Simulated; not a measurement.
## Geometry relaxation of CaCl

System: CaCl (calcium monochloride), multiplicity 2, SMILES [Cl][Ca].
Method: MP2/6-31G*, UHF.

The geometry comes from this level: PBE0-D4/def2-TZVP. Figures and captions count atoms from 1; the log counts them from 0 in places.

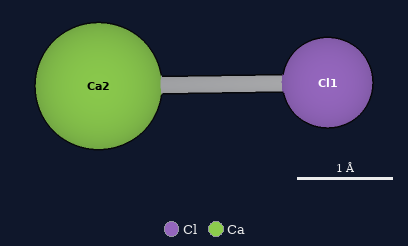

*The starting structure (ball-and-stick view, seen on its broad side; atoms are numbered from 1 in the order of the input). Sticks mark near contacts.*

Bond lengths as drawn: Ca–Cl 2.43 Å.

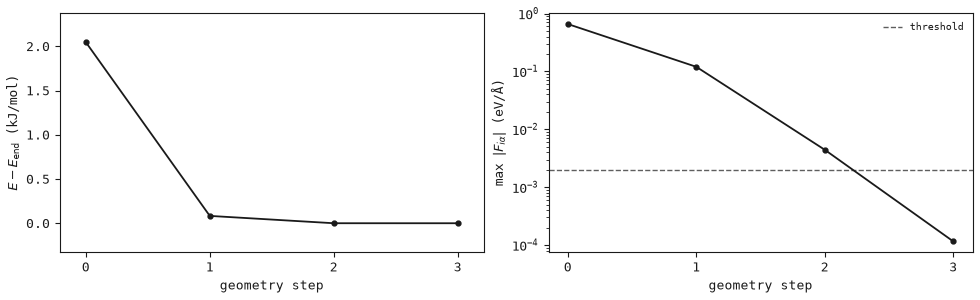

*Progress of the relaxation, step by step (the first geometry is step 0 here and step 1 in the log).*

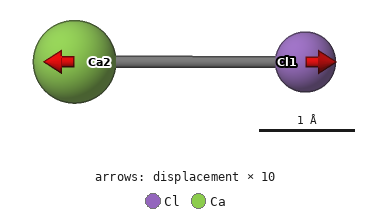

*The starting structure with the displacements as red arrows, magnified 10 times (ball-and-stick view, seen on its broad side). The two geometries are laid on each other by the best rigid fit.*

The largest moves after the best rigid fit, 0.034 Å, are those of Cl1 and Ca2. By element the largest moves are Ca 0.034 Å, Cl 0.034 Å. Among the contacts that change: Cl1–Ca2 2.430 → 2.497 Å. After 3 geometry steps the energy has fallen by 2.05 kJ/mol. Largest force component: 0.66 eV/Å at the start, 0.00012 eV/Å at the end. (Atoms are counted from 1 in the order of the input.)

The input that produced these results follows, with the program's output.

## Input
```yaml
crystal:
  periodic: [false, false, false]
  atoms:
    - {symbol: Cl, position_ang: [-0.000000, 0.000000, -0.032760]}
    - {symbol: Ca, position_ang: [0.000000, -0.000000, 2.397140]}
basis:
  gaussian:
    orbitals: "6-31G*"
output: {orbitals: {seedname: orbitals}}
correlation:
  method: mp2
magnetization:
  spin_polarized: true
  initial_magnetization: 1
relax:
  f_tol: 0.002
```

Launch command:
```bash
dft run run.yaml --threads 1 --pin off --max-ram 3480MiB --events-out events.jsonl --progress --plain --runs-dir runs
```

## Output
```
The last accepted step is kept in runs//last_step.txt (removed where the run ends without a failure and the disk answers)
Functional definition: HF
  name "HF"
  exchange = exact_x
  correlation = 0
these checks for a lower state are left out or cut short: cluster_reference
573 factors; integrals over basis functions are off by at most 2.7e-4 eV
mean field evaluation 1: about -30918.7482 eV, gradient 1.1e1 eV
mean field evaluation 2: about -30918.7498 eV, gradient 1.1e1 eV
mean field evaluation 4: about -30919.8910 eV, gradient 1.0e0 eV
mean field evaluation 8: about -30919.9351 eV, gradient 2.1e-3 eV
mean field -30919.93513422 eV, -1136.2866578977 hartree, gradient 2.4e-6 eV, S^2 0.750437; 0 other end points of the search recorded, 0 dependent functions left out
10 core orbitals not correlated: weight in the atoms' cores, before any rotation towards them, 1.000 or more for the frozen orbitals, at most 0.000 for the correlated occupied ones
reference -30919.93513422 eV, -1136.2866578977 hartree; 9, 8 occupied and 35, 36 virtual orbitals, 573 factors
second order -7.71564285 eV of doubles, -0.00000000 eV of singles
the calculation of the forces begins
mean field evaluation 16: about -30919.9351 eV, gradient 2.4e-6 eV
relax step   1: F+E_penalty+E_count = -30927.65077707 eV  Δ(F+E_penalty+E_count) = +0.000e0 eV  max|allowed force component| = 6.580e-1 eV/Å  Δτ_max = 0.0000 Å  (40 SCF iters, accepted)
these checks for a lower state are left out or cut short: starts, cluster_reference, orbital_swaps, neighbouring_geometries, increment
573 factors; integrals over basis functions are off by at most 2.6e-4 eV
mean field -30919.97400929 eV, -1136.2880865303 hartree, gradient 2.0e-6 eV, S^2 0.750429; 0 other end points of the search recorded, 0 dependent functions left out
10 core orbitals not correlated: weight in the atoms' cores, before any rotation towards them, 1.000 or more for the frozen orbitals, at most 0.000 for the correlated occupied ones
reference -30919.97400929 eV, -1136.2880865303 hartree; 9, 8 occupied and 35, 36 virtual orbitals, 573 factors
second order -7.69712364 eV of doubles, -0.00000000 eV of singles
the calculation of the forces begins
relax step   2: F+E_penalty+E_count = -30927.67113293 eV  Δ(F+E_penalty+E_count) = -2.036e-2 eV  max|allowed force component| = 1.201e-1 eV/Å  Δτ_max = 0.0407 Å  (32 SCF iters, accepted)
these checks for a lower state are left out or cut short: starts, cluster_reference, orbital_swaps, neighbouring_geometries, increment
573 factors; integrals over basis functions are off by at most 2.6e-4 eV
mean field evaluation 32: about -30919.9720 eV, gradient 2.4e-6 eV
mean field -30919.97196240 eV, -1136.2880113086 hartree, gradient 2.4e-6 eV, S^2 0.750430; 0 other end points of the search recorded, 0 dependent functions left out
10 core orbitals not correlated: weight in the atoms' cores, before any rotation towards them, 1.000 or more for the frozen orbitals, at most 0.000 for the correlated occupied ones
reference -30919.97196240 eV, -1136.2880113086 hartree; 9, 8 occupied and 35, 36 virtual orbitals, 573 factors
second order -7.70003008 eV of doubles, -0.00000000 eV of singles
the calculation of the forces begins
relax step   3: F+E_penalty+E_count = -30927.67199248 eV  Δ(F+E_penalty+E_count) = -8.596e-4 eV  max|allowed force component| = 4.430e-3 eV/Å  Δτ_max = 0.0068 Å  (35 SCF iters, accepted)
these checks for a lower state are left out or cut short: starts, cluster_reference, orbital_swaps, neighbouring_geometries, increment
573 factors; integrals over basis functions are off by at most 2.6e-4 eV
mean field -30919.97185068 eV, -1136.2880072027 hartree, gradient 6.0e-6 eV, S^2 0.750430; 0 other end points of the search recorded, 0 dependent functions left out
10 core orbitals not correlated: weight in the atoms' cores, before any rotation towards them, 1.000 or more for the frozen orbitals, at most 0.000 for the correlated occupied ones
reference -30919.97185068 eV, -1136.2880072027 hartree; 9, 8 occupied and 35, 36 virtual orbitals, 573 factors
second order -7.70014287 eV of doubles, -0.00000000 eV of singles
the calculation of the forces begins
relax step   4: F+E_penalty+E_count = -30927.67199355 eV  Δ(F+E_penalty+E_count) = -1.061e-6 eV  max|allowed force component| = 1.156e-4 eV/Å  Δτ_max = 0.0003 Å  (22 SCF iters, accepted)
these checks for a lower state are left out or cut short: cluster_reference
573 factors; integrals over basis functions are off by at most 2.6e-4 eV
mean field -30919.97185068 eV, -1136.2880072027 hartree, gradient 6.0e-6 eV, S^2 0.750430; 1 other end points of the search recorded, 0 dependent functions left out
10 core orbitals not correlated: weight in the atoms' cores, before any rotation towards them, 1.000 or more for the frozen orbitals, at most 0.000 for the correlated occupied ones
reference -30919.97185068 eV, -1136.2880072027 hartree; 9, 8 occupied and 35, 36 virtual orbitals, 573 factors
second order -7.70014287 eV of doubles, -0.00000000 eV of singles
the calculation of the forces begins
Total energy: -30927.67199355 eV, -1136.5709822338 hartree
Atom 0 at    -0.000000    -0.000000    -0.066330 Å, force     0.000000     0.000000    -0.000116 eV/Å
Atom 1 at     0.000000     0.000000     2.430710 Å, force    -0.000000     0.000000     0.000116 eV/Å
Dipole moment:    -0.000000     0.000000     0.971645 e Å
Checks for a lower state left out: cluster_reference
```

## Trajectory as extended XYZ (Å, eV, eV/Å), 4 frames, from step=1 to step=4
```
2
Properties=species:S:1:pos:R:3:forces:R:3 step=1 energy=-30927.65078
Cl    0.0000    0.0000   -0.0328    0.0000   0.0000  -0.6580
Ca    0.0000    0.0000    2.3971    0.0000   0.0000   0.6580
2
Properties=species:S:1:pos:R:3:forces:R:3 step=2 energy=-30927.67113
Cl    0.0000    0.0000   -0.0734    0.0000   0.0000   0.1201
Ca    0.0000    0.0000    2.4378    0.0000   0.0000  -0.1201
2
Properties=species:S:1:pos:R:3:forces:R:3 step=3 energy=-30927.67199
Cl    0.0000    0.0000   -0.0666    0.0000   0.0000   0.0044
Ca    0.0000    0.0000    2.4310    0.0000   0.0000  -0.0044
2
Properties=species:S:1:pos:R:3:forces:R:3 step=4 energy=-30927.67199
Cl    0.0000    0.0000   -0.0663    0.0000   0.0000  -0.0001
Ca    0.0000    0.0000    2.4307    0.0000   0.0000   0.0001
```

## Key numbers

```csv
quantity,value
outcome,converged
total energy,−1136.570982 hartree
SCF energy,−1136.288007 hartree
MP2 energy,−1136.570982 hartree
correlation energy,−0.282975 hartree
basis functions,54
largest force,0.000 eV/Å
⟨S²⟩,0.750
SCF solution under orbital rotations,stable
HOMO of the SCF reference (either spin),−6.08 eV
LUMO of the SCF reference (either spin),−0.17 eV
hardware,"1 thread of Intel Xeon (Granite Rapids), 12 GiB of memory available, shared host"
wall time,9 s
peak memory,0.14 GiB
```
